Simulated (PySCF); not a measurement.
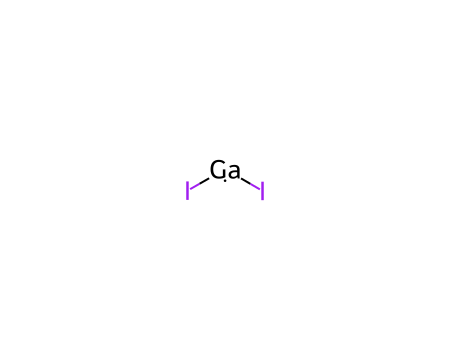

The picture comes from a calculation with PySCF.

A structural formula. State: neutral, doublet.

Question: Write the SMILES.

Answer: [I][Ga][I]

Question: Give the formula, hydrogens included.

Answer: GaI2.

Question: An optimisation with PBE/def2-SVP with core potentials gave a structure of which point group?

Answer: C2v.

The PySCF run behind this (3 atoms in its input) took 19 s of wall time on 4 threads (processor not recorded).
